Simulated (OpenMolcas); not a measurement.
Geometry relaxation of GeH$_{3}$ (part 1 of 4)

System: GeH$_{3}$, multiplicity 2, SMILES [GeH3].
Method: CASSCF/ANO-R1, sfX2C (OpenMolcas 26.06).

The geometry comes from this level: PBE0-D4/def2-TZVP.

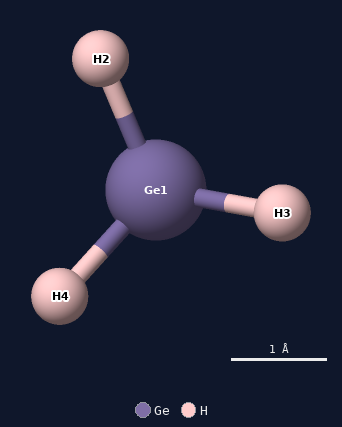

Figure 1. The structure as given in the input (ball-and-stick view, seen at a tilt; atoms are numbered from 1 in the order of the input). Sticks mark near contacts. Bond lengths as drawn: Ge–H 1.54 Å.

Input file:
```
* GeH3 CASSCF
>>> EXPORT MOLCAS_PRINT=2
&GATEWAY
Coord
geom.xyz
Basis
ANO-R1
Group
NoSym
RICD
>>> COPY $CurrDir/step2.RasOrb $Project.RasOrb
>>> EXPORT MOLCAS_MAXITER=40
>>> Do While
&SEWARD
&RASSCF
FileOrb
$Project.RasOrb
Spin
2
Nactel
3 0 0
Inactive
16
Ras2
3
OrbListing
Nothing
&SLAPAF
>>> EndDo
```

File geom.xyz:
```
4

Ge     0.214600    -0.125900    -0.249400
H      1.055000     0.109600     1.018300
H     -0.882800    -1.175900    -0.000100
H     -0.386800     1.192200    -0.768800
```

Run on 1 thread of AMD EPYC (Zen 3), 192 GiB of memory available, shared host.

Command:
```bash
export MOLCAS_MEM=1860
pymolcas step8.inp > step8.log
```

Output:
```
--- Start Module: gateway ---

                                              &GATEWAY

                       available to each process: 1.9 GB of memory, 1 thread

++    Symmetry information:
      ---------------------

                    Character Table for C1

                             E
                    a        1  x, y, xy, Rz, z, xz, Ry, yz, Rx, I
--

++    Basis set information:
      ----------------------

      Basis set label: GE.ANO-R...5S4P3D1F.

      Electronic valence basis set:
      ------------------
      Associated Effective Charge  32.000000 au
      Associated Actual Charge     32.000000 au
      Nuclear Model: Finite nucleus - Gaussian distribution
        Gaussian exponent, Xi/bohr**(-2):  2.52356E+08

      Shell  nPrim  nBasis  Cartesian Spherical Contaminant
         s      20       5        X
         p      15       4        X
         d       9       3                 X
         f       6       1                 X

      Basis set label: H.ANO-R...2S1P.

      Electronic valence basis set:
      ------------------
      Associated Effective Charge   1.000000 au
      Associated Actual Charge      1.000000 au
      Nuclear Model: Finite nucleus - Gaussian distribution
        Gaussian exponent, Xi/bohr**(-2):  2.12482E+09

      Shell  nPrim  nBasis  Cartesian Spherical Contaminant
         s       7       2        X
         p       4       1        X
--

++    Molecular structure info:
      -------------------------

                    ************************************************
                    **** Cartesian Coordinates / bohr, angstrom ****
                    ************************************************

     Center  Label                x              y              z                     x              y              z
        1      GE1              0.405535      -0.237917      -0.471298              0.214600      -0.125900      -0.249400
        2      H2               1.993661       0.207114       1.924308              1.055000       0.109600       1.018300
        3      H3              -1.668250      -2.222129      -0.000189             -0.882800      -1.175900      -0.000100
        4      H4              -0.730946       2.252931      -1.452821             -0.386800       1.192200      -0.768800

                    ***************************************
                    *    InterNuclear Distances / bohr    *
                    ***************************************

               1 GE1           2 H2            3 H3            4 H4
    1 GE1      0.000000
    2 H2       2.908457        0.000000
    3 H3       2.908544        4.797343        0.000000
    4 H4       2.908488        4.797276        4.797379        0.000000

                    *******************************************
                    *    InterNuclear Distances / angstrom    *
                    *******************************************

               1 GE1           2 H2            3 H3            4 H4
    1 GE1      0.000000
    2 H2       1.539089        0.000000
    3 H3       1.539135        2.538645        0.000000
    4 H4       1.539106        2.538609        2.538664        0.000000

                    **************************************
                    *    Valence Bond Angles / degree    *
                    **************************************
                          Atom centers                 Phi
                      2 H2       1 GE1      3 H3       111.12
                      2 H2       1 GE1      4 H4       111.12
                      3 H3       1 GE1      4 H4       111.12
--

            Nuclear Potential Energy             33.63209284 au

--- Stop Module: gateway /rc=_RC_ALL_IS_WELL_ ---
--- Module gateway spent 3 seconds ---

>>> COPY step2.RasOrb step8.RasOrb

>>> EXPORT MOLCAS_MAXITER = 40

--- Start Module: seward ---

                                              &SEWARD

                       available to each process: 1.9 GB of memory, 1 thread

               SEWARD will generate:
                  Multipole Moment integrals up to order  2
                  Kinetic Energy integrals
                  Nuclear Attraction integrals (finite nuclei - Gaussian type)
                  One-Electron Hamiltonian integrals
                  Velocity integrals
                  Relativistic X2C integrals
                  Orbital angular momentum around (  0.3843  -0.2255  -0.4466 )
                  Velocity quadrupole around (  0.3843  -0.2255  -0.4466 )
                  Atomic mean-field integrals
                  RI decomposed two-electron repulsion integrals stored Cholesky style
                   - acCD auxiliary basis
                   - CD Threshold:   1.00E-04

                   Integrals are discarded if absolute value <: 1.00E-14
                   Integral cutoff threshold is set to       <: 1.00E-16

            Nuclear Potential Energy             33.63209284 au

      Basis set specifications :
      Symmetry species         a
      Basis functions           54

--- Stop Module: seward /rc=_RC_ALL_IS_WELL_ ---
--- Module seward spent 2 seconds ---

--- Start Module: rasscf ---

                                              &RASSCF

                       available to each process: 1.9 GB of memory, 1 thread

      Header of the ONEINT file:
      --------------------------

      OrdInt status: non-squared

      Cartesian coordinates in angstrom:
      -----------------------------------------------------
      No.  Label        X            Y            Z
      -----------------------------------------------------
       1   GE1        0.21460000  -0.12590000  -0.24940000
       2   H2         1.05500000   0.10960000   1.01830000
       3   H3        -0.88280000  -1.17590000  -0.00010000
       4   H4        -0.38680000   1.19220000  -0.76880000
      -----------------------------------------------------
      Nuclear repulsion energy =   33.63209284

++    Wave function specifications:
      -----------------------------

      Number of closed shell electrons          32
      Number of electrons in active shells       3
      Max number of holes in RAS1 space          0
      Max nr of electrons in RAS3 space          0
      Number of inactive orbitals               16
      Number of active orbitals                  3
      Number of secondary orbitals              35
      Spin quantum number                      0.5
      State symmetry                             1
--

++    Orbital specifications:
      -----------------------

      Symmetry species                           1
                                                 a
      Frozen orbitals                            0
      Inactive orbitals                         16
      Active orbitals                            3
      RAS1 orbitals                              0
      RAS2 orbitals                              3
      RAS3 orbitals                              0
      Secondary orbitals                        35
      Deleted orbitals                           0
      Number of basis functions                 54
--

++    CI expansion specifications:
      ----------------------------

      Number of CSFs                             8
      Number of determinants                     9
      Number of root(s) required                 1
      Root chosen for geometry opt.              1
      CI root used                               1

      highest root included in the CI            1
      max. size of the explicit Hamiltonian      8
--

++    Optimization specifications:
      ----------------------------

      RASSCF algorithm: LK RI/DF
      Maximum number of macro iterations       200
      Maximum number of SX iterations          100
      Threshold for RASSCF energy            1.000E-08
      Threshold for max MO rotation          1.000E-01
      Threshold for max BLB element          1.000E-04
      Level shift parameter                  5.000E-01
      Make Quasi-Newton update
--

      The MO-coefficients are taken from the file:
      step8.RasOrb
      Title: RASSCF average (pseudo-natural) orbitals

      Total molecular charge    0.00

      ************************************************************************************************************************
      *                                            Wave function control section                                             *
      ************************************************************************************************************************

                                         RASSCF iterations: Energy and convergence statistics
                                         ----------------------------------------------------

          iter iter root      energy       change     param      element    value   shift minimum  type update hh:mm:ss
 Nr of preliminary CI iterations:   1
      Total energies have been shifted. Add                -2000.00 au
        1   1   31    1   -98.83411116    0.00E+00  -8.62E-02   17  23 1 -6.97E-02*  0.17   0.00    SX    NO    0:00:00
        2   1   34    1   -98.84538463   -1.13E-02* -1.63E-02   11  49 1 -1.57E-02*  0.17   0.00    SX    NO    0:00:00
        3   1   29    1   -98.84661233   -1.23E-03* -3.74E-02   15  18 1 -6.85E-03*  0.17   0.00    SX    NO    0:00:00
        4   1   31    1   -98.84701873   -4.06E-04* -6.16E-02   13  45 1 -3.51E-03*  0.17   0.00    SX    NO    0:00:00
        5   1   31    1   -98.84736045   -3.42E-04* -3.91E-01*  15  18 1 -2.51E-03*  0.17   2.50    QN   YES    0:00:00
        6   1   50    1   -98.84911337   -1.75E-03*  1.56E-01*  13  45 1  5.03E-02*  0.18   1.16    QN   YES    0:00:00
        7   1   31    1   -98.84824423    8.69E-04*  2.31E-01*  13  45 1  5.00E-02*  0.18  -0.50    QN   YES    0:00:00
        8   1   28    1   -98.84975254   -1.51E-03*  2.28E-01*  13  45 1  5.20E-02*  0.18   1.82    QN   YES    0:00:00
        9   1   25    1   -98.85103446   -1.28E-03* -2.61E-02   13  45 1  4.53E-02*  0.18   1.23    QN   YES    0:00:00
       10   1   26    1   -98.85169769   -6.63E-04*  5.26E-02   13  45 1  4.58E-03*  0.18   0.77    QN   YES    0:00:00
       11   1   27    1   -98.85301295   -1.32E-03*  1.68E-01*  13  45 1  9.28E-03*  0.18   2.50    QN   YES    0:00:00
       12   1   35    1   -98.85690687   -3.89E-03* -1.37E-01*  13  45 1  2.15E-02*  0.17   1.44    QN   YES    0:00:00
       13   1   22    1   -98.85907767   -2.17E-03* -1.38E-01*  13  45 1  2.53E-02*  0.15   1.51    QN   YES    0:00:00
       14   1   21    1   -98.86042358   -1.35E-03*  6.12E-02   13  45 1  1.44E-02*  0.15   1.51    QN   YES    0:00:00
       15   1   21    1   -98.86091262   -4.89E-04*  2.53E-02   15  19 1  2.17E-03*  0.15   1.36    QN   YES    0:00:00
       16   1   20    1   -98.86105679   -1.44E-04*  3.82E-02   13  45 1 -3.09E-03*  0.15   1.89    QN   YES    0:00:00
       17   1   20    1   -98.86117835   -1.22E-04*  3.07E-02   12  47 1  4.08E-03*  0.15   1.62    QN   YES    0:00:00
       18   1   19    1   -98.86123725   -5.89E-05*  1.42E-02   12  47 1  2.42E-03*  0.15   1.50    QN   YES    0:00:00
       19   1   18    1   -98.86125614   -1.89E-05*  3.34E-03   12  47 1  5.30E-04*  0.15   1.39    QN   YES    0:00:00
       20   1   17    1   -98.86126060   -4.46E-06* -2.38E-03   13  45 1  2.20E-04*  0.15   1.43    QN   YES    0:00:00
       21   1   15    1   -98.86126206   -1.46E-06*  2.07E-03   12  47 1 -2.96E-04*  0.15   1.53    QN   YES    0:00:00
       22   1   14    1   -98.86126262   -5.59E-07* -8.22E-04   17  23 1  1.39E-04*  0.15   1.38    QN   YES    0:00:00
       23   1   12    1   -98.86126274   -1.20E-07* -1.37E-04   17  23 1  4.26E-05   0.15   1.25    QN   YES    0:00:00
       24   1   10    1   -98.86126275   -1.53E-08* -3.88E-05   17  22 1 -9.85E-06   0.15   1.22    QN   YES    0:00:00
       25   1    8    1   -98.86126275   -1.79E-09  -1.89E-05   12  47 1  4.85E-06   0.15   1.20    QN   YES    0:00:00
      Convergence after 25 iterations
       26   1    8    1   -98.86126275   -2.55E-10  -1.89E-05   17  23 1 -1.94E-06   0.15   1.20    QN   YES    0:00:00

      ************************************************************************************************************************
                                                      Wave function printout:
                       occupation of active orbitals, and spin coupling of open shells (u,d: Spin up or down)
      ************************************************************************************************************************

      Note: transformation to natural orbitals
      has been made, which may change the order of the CSFs.

      printout of CI-coefficients larger than  0.05 for root  1
      energy=   -2098.861263
      conf/sym  111     Coeff  Weight
             1  2u0   0.99410 0.98824
             8  0u2   0.09953 0.00991

      Natural orbitals and occupation numbers for root  1
      sym 1:   1.977295   1.000414   0.022291

      ************************************************************************************************************************
      *                                                    Final results                                                     *
      ************************************************************************************************************************

++    Final optimization conditions:
      ------------------------------

      Average CI energy                           -2098.86126275
      RASSCF energy for state  1                  -2098.86126275
      Super-CI energy                                -0.00000000
      RASSCF energy change                           -0.00000000
      Max change in MO coefficients              -8.197E-05
      Max non-diagonal density matrix element    -1.889E-05
      Maximum BLB matrix element                 -1.944E-06
      (orbital pair  17,  23 in symmetry   1)
      Norm of electronic gradient            5.041E-06
--

      Final state energy(ies):
      ------------------------

::    RASSCF root number  1 Total energy:  -2098.86126275
      Von Neumann Entropy (Root   1) =  0.58850

      Mulliken population analysis for root number:  1
      -----------------------------------------------

++    Molecular charges:
      ------------------

      Mulliken charges per centre
      ---------------------------

                GE1     H2      H3      H4
      Total   31.8166  1.0681  1.0472  1.0681

      N-E      0.1834 -0.0681 -0.0472 -0.0681

      Total electronic charge=   35.000000

      Total            charge=   -0.000000
--

      Expectation values of various properties for root number:  1
      -----------------------------------------------------------

++    Molecular properties:
      ---------------------

      Charge (e):
                      =   -0.0000
      Dipole Moment (debye):
      Origin of the operator (angstrom)=    0.2034   -0.1193   -0.2363
                   X=  4.8497E-02               Y= -1.3986E-01               Z= -1.2381E-01           Total=  1.9298E-01
      Quadrupole Moment (debye*angstrom):
      Origin of the operator (angstrom)=    0.2034   -0.1193   -0.2363
                  XX= -2.0648E+01              XY=  1.1937E-01              XZ=  1.0658E-01              YY= -2.0566E+01
                  YZ= -7.2623E-02              ZZ= -2.0735E+01
      In traceless form (debye*angstrom)
                  XX=  2.9911E-03              XY=  1.7906E-01              XZ=  1.5987E-01              YY=  1.2528E-01
                  YZ= -1.0894E-01              ZZ= -1.2827E-01
--

      Mulliken spin population analysis for root number:  1
      ---------------------------------------------------
```

The OpenMolcas run behind this (4 atoms in its input) took 33 s (wall time) on one thread of AMD EPYC 7R43 (Zen 3). The machine was shared, so the time is rough.
